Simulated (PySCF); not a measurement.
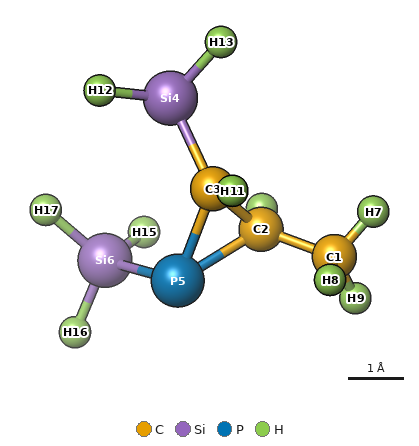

Fig. 1: The input geometry (ball-and-stick view, seen at a tilt; atoms are numbered from 1 in the order of the input).

# C3H11PSi2: spin–spin coupling calculation

- system: C3H11PSi2
- method: B97-2/IGLO-II indirect spin-spin coupling, non-relativistic, gas phase (PySCF 2.14.0)

The geometry comes from this level: GFN2-xTB. Figures and captions count atoms from 1; the log counts them from 0 in places.

## Input
```
{"job": {"kind": "j", "xc": "B97-2", "basis": "IGLO-II"}, "charge": 0, "multiplicity": 1}
C     -0.348139     2.473750     0.278792
C     -0.254369     0.968734     0.273037
C      0.635295     0.285681    -0.721231
Si     1.898026    -1.017600    -0.205156
P     -1.182840     0.011928    -1.019569
Si    -1.663404    -1.884628     0.071010
H      0.530428     2.899342     0.765282
H     -0.402230     2.857351    -0.738533
H     -1.234289     2.803044     0.818884
H     -0.269789     0.534320     1.269832
H      1.018444     0.967627    -1.481130
H      2.066042    -2.002866    -1.273314
H      3.156991    -0.304203     0.030976
H      1.463434    -1.670341     1.031591
H     -1.490358    -1.777086     1.524256
H     -3.076067    -2.126922    -0.222861
H     -0.854174    -3.006100    -0.411776
```

The first line tells a small driver script what to run in PySCF; the rest is the geometry in Å.

Machine: 1 CPU thread, shared host.

Launch command:
```bash
OMP_NUM_THREADS=1 python <driver script> task.json out
```

## The program's output
```
coarse grid: 14952 points
cycle   1  E = -1041.1737451938  dE =  2.838e-01  |g| = 3.739e-01  |ddm| = 3.189e+00
cycle   2  E = -1041.1493003603  dE =  2.444e-02  |g| = 4.511e-01  |ddm| = 6.610e-01
cycle   3  E = -1041.2010506194  dE = -5.175e-02  |g| = 1.092e-01  |ddm| = 4.897e-01
cycle   4  E = -1041.2041087890  dE = -3.058e-03  |g| = 3.903e-02  |ddm| = 1.435e-01
cycle   5  E = -1041.2045000275  dE = -3.912e-04  |g| = 5.649e-03  |ddm| = 3.829e-02
cycle   6  E = -1041.2045062198  dE = -6.192e-06  |g| = 1.819e-03  |ddm| = 9.474e-03
final grid: 128496 points
cycle   7  E = -1041.2361483912  dE = -9.072e-05  |g| = 3.783e-03  |ddm| = 3.546e-02
cycle   8  E = -1041.2361482177  dE =  1.736e-07  |g| = 2.974e-03  |ddm| = 7.468e-03
cycle   9  E = -1041.2361505592  dE = -2.342e-06  |g| = 8.295e-04  |ddm| = 5.167e-03
cycle  10  E = -1041.2361507304  dE = -1.712e-07  |g| = 1.448e-04  |ddm| = 1.105e-03
cycle  11  E = -1041.2361507340  dE = -3.557e-09  |g| = 8.525e-05  |ddm| = 2.233e-04
cycle  12  E = -1041.2361507358  dE = -1.827e-09  |g| = 1.583e-05  |ddm| = 9.104e-05
cycle  13  E = -1041.2361507359  dE = -6.730e-11  |g| = 3.412e-06  |ddm| = 1.967e-05
```

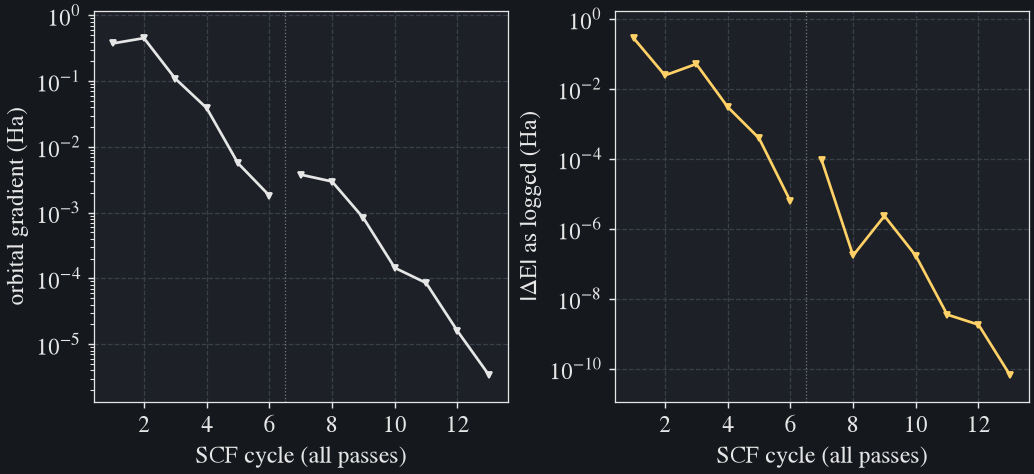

Fig. 2: Convergence of the self-consistent field: orbital gradient and size of the energy change against the SCF cycle. The dotted line marks the change from a coarse to the final integration grid. The first 6 cycles use a coarse grid, the final grid takes over at cycle 7, and the field converges after 13 cycles in all.

```
converged SCF energy = -1041.2361507359

Indirect spin-spin couplings (Hz)
  i      j    bonds     total        FC       PSO       DSO        SD
  0 C    1 C    1     42.614    43.108    -0.730     0.236         -
  0 C    2 C    2     -1.869    -1.604    -0.282     0.016         -
  0 C    3 Si   3     -1.033    -1.031    -0.039     0.029     0.007
  0 C    4 P    2     19.932    19.892    -0.040    -0.007     0.086
  0 C    5 Si   3     -3.587    -3.613    -0.022     0.037     0.011
  0 C    6 H    1    114.860   113.280     0.879     0.701         -
  0 C    7 H    1    116.056   114.534     0.776     0.747         -
  0 C    8 H    1    117.215   115.696     0.825     0.694         -
  0 C    9 H    2      0.748     0.772     0.109    -0.133         -
  0 C   10 H    3      5.939     5.916    -0.142     0.165         -
  0 C   11 H    4      0.569     0.618     0.216    -0.265         -
  0 C   12 H    4     -0.153    -0.140     0.046    -0.058         -
  0 C   14 H    4     -0.256    -0.251     0.074    -0.080         -
  0 C   15 H    4     -0.157    -0.109     0.146    -0.193         -
  0 C   16 H    4      1.585     1.641     0.206    -0.262         -
  1 C    2 C    1     18.940    20.836    -2.196     0.300         -
  1 C    3 Si   2      1.214     0.984     0.208    -0.011     0.033
  1 C    4 P    1    -46.549   -45.649    -0.324     0.250    -0.825
  1 C    5 Si   2      1.838     1.628     0.192    -0.012     0.030
  1 C    6 H    2     -3.959    -4.007     0.057    -0.009         -
  1 C    7 H    2     -6.606    -6.623     0.024    -0.008         -
  1 C    8 H    2     -5.135    -5.090    -0.027    -0.018         -
  1 C    9 H    1    147.439   146.223    -0.029     1.246         -
  1 C   10 H    2     -3.021    -2.924    -0.109     0.011         -
  1 C   11 H    3      5.585     5.685     0.209    -0.309         -
  1 C   12 H    3     -0.245    -0.212     0.032    -0.065         -
  1 C   13 H    3      2.299     2.259    -0.112     0.152         -
  1 C   14 H    3      6.009     5.962    -0.174     0.221         -
  1 C   15 H    3      0.607     0.698     0.155    -0.246         -
  1 C   16 H    3      2.616     2.680     0.135    -0.199         -
  2 C    3 Si   1    -70.038   -70.474     1.710    -0.120    -1.155
  2 C    4 P    1    -49.283   -51.246     2.401     0.249    -0.687
  2 C    5 Si   2      2.181     2.087     0.113    -0.005    -0.013
  2 C    6 H    3      0.887     0.904    -0.023     0.006         -
  2 C    7 H    3      3.037     3.021    -0.132     0.148         -
  2 C    8 H    3      9.941    10.022     0.282    -0.362         -
  2 C    9 H    2      1.707     1.824    -0.116    -0.001         -
  2 C   10 H    1    135.284   133.760     0.303     1.221         -
  2 C   11 H    2      4.002     4.068    -0.005    -0.061         -
  2 C   12 H    2      6.154     6.207    -0.034    -0.019         -
  2 C   13 H    2      3.114     3.170     0.005    -0.061         -
  2 C   14 H    3     -0.249    -0.282     0.058    -0.025         -
  2 C   15 H    3      4.468     4.586     0.231    -0.348         -
  2 C   16 H    3      2.932     2.904    -0.021     0.050         -
  3 Si   4 P    2      2.329     1.261     1.185     0.016    -0.133
  3 Si   5 Si   3     10.149    10.036     0.079     0.011     0.023
  3 Si   6 H    4      0.301     0.272    -0.021     0.037     0.013
  3 Si   7 H    4      0.239     0.282    -0.143     0.138    -0.038
  3 Si   8 H    4     -1.011    -1.010    -0.189     0.189    -0.002
  3 Si   9 H    3     -7.827    -7.902     0.117    -0.097     0.055
  3 Si  10 H    2     -0.008    -0.206     0.197     0.073    -0.072
  3 Si  11 H    1   -194.033  -194.279     0.775    -0.210    -0.319
  3 Si  12 H    1   -182.912  -183.120     0.711    -0.201    -0.302
  3 Si  13 H    1   -189.063  -189.285     0.760    -0.242    -0.296
  3 Si  14 H    4     -0.180    -0.203     0.027    -0.035     0.031
  3 Si  15 H    4     -1.840    -1.917    -0.148     0.210     0.016
  3 Si  16 H    4     -0.434    -0.450     0.106    -0.145     0.056
  4 P    5 Si   1     82.978    84.656     6.650    -0.090    -8.239
  4 P    6 H    3     27.515    27.734     0.243    -0.541     0.079
  4 P    7 H    3      7.685     7.284     0.505     0.175    -0.280
  4 P    8 H    3      1.376     1.256    -0.123    -0.125     0.368
  4 P    9 H    2     -0.174     0.022     0.758    -0.177    -0.777
  4 P   10 H    2     18.741    17.609     2.037    -0.060    -0.845
  4 P   11 H    3      0.386     0.398     0.026    -0.068     0.030
  4 P   12 H    3      0.881     1.221     0.022    -0.489     0.127
  4 P   13 H    3      1.003     0.939     0.505    -0.101    -0.340
  4 P   14 H    2      3.211     3.000     0.457    -0.280     0.034
  4 P   15 H    2     54.490    54.688    -0.177    -0.105     0.083
  4 P   16 H    2      6.455     6.282     0.290    -0.225     0.107
  5 Si   6 H    4     -0.888    -0.912    -0.158     0.172     0.011
  5 Si   8 H    4      0.167     0.114    -0.058     0.085     0.027
  5 Si   9 H    3     -6.308    -6.432     0.210    -0.170     0.083
  5 Si  10 H    3     -8.069    -8.115    -0.214     0.268    -0.007
  5 Si  12 H    4     -2.120    -2.193    -0.149     0.200     0.022
  5 Si  13 H    4     -0.488    -0.480     0.121    -0.179     0.050
  5 Si  14 H    1   -186.370  -186.499     0.683    -0.239    -0.315
  5 Si  15 H    1   -184.590  -184.699     0.636    -0.212    -0.316
  5 Si  16 H    1   -184.552  -184.665     0.666    -0.237    -0.317
  6 H    7 H    2    -12.287   -12.310     2.427    -2.404         -
  6 H    8 H    2    -12.174   -12.189     2.536    -2.521         -
  6 H    9 H    3      2.712     2.725     0.323    -0.336         -
  6 H   10 H    4     -0.398    -0.421    -0.246     0.268         -
  6 H   14 H    5      0.243     0.264     0.392    -0.413         -
  6 H   15 H    5     -0.181    -0.020     0.795    -0.956         -
  6 H   16 H    5      0.973     1.126     0.753    -0.906         -
  7 H    8 H    2    -12.489   -12.510     2.418    -2.397         -
  7 H    9 H    3     10.749    10.845     2.466    -2.562         -
  7 H   11 H    5     -0.170    -0.025     0.651    -0.795         -
  8 H    9 H    3      2.859     2.850     0.140    -0.131         -
  8 H   10 H    4     -0.197    -0.127     1.302    -1.371         -
  8 H   11 H    5      0.252     0.424     0.940    -1.112         -
  8 H   14 H    5      0.234     0.228    -0.012     0.018         -
  8 H   16 H    5     -0.245    -0.039     0.767    -0.973         -
  9 H   10 H    3      7.492     7.614     2.218    -2.340         -
  9 H   11 H    4     -0.219     0.084     0.933    -1.236         -
  9 H   13 H    4      0.213    -0.112    -1.463     1.787         -
  9 H   15 H    4      0.411     0.675     0.541    -0.805         -
  9 H   16 H    4     -0.466    -0.280     0.318    -0.504         -
 10 H   11 H    3     -0.387    -0.276     0.366    -0.477         -
 10 H   12 H    3      1.689     1.672    -0.166     0.183         -
 10 H   13 H    3      6.214     6.607     1.723    -2.117         -
 10 H   14 H    4      0.638     0.824     1.146    -1.332         -
 10 H   16 H    4     -0.683    -0.537     0.754    -0.900         -
 11 H   12 H    2      4.189     4.771     1.516    -2.097         -
 11 H   13 H    2      3.601     4.156     1.421    -1.976         -
 11 H   16 H    5      0.525     0.226    -0.968     1.266         -
 12 H   13 H    2      2.405     2.961     1.387    -1.943         -
 13 H   14 H    5      1.457     1.087    -1.215     1.585         -
 13 H   15 H    5      0.799     1.053     0.726    -0.980         -
 13 H   16 H    5      1.210     0.908    -0.974     1.276         -
 14 H   15 H    2      1.276     1.789     1.392    -1.904         -
 14 H   16 H    2      1.971     2.452     1.287    -1.768         -
 15 H   16 H    2     -0.188     0.337     1.469    -1.995         -
```

## Results in brief

```csv
quantity,value
outcome,converged
total energy,−1041.236151 hartree
HOMO,−6.74 eV
LUMO,−0.28 eV
dipole moment,1.24 D
wall time,77 s
peak memory,0.99 GiB
```

## Notes

Settings chosen away from the usual ones: B97-2/IGLO-II.

Hardware used: one thread of Arm Neoverse V1. The machine was shared with other jobs.
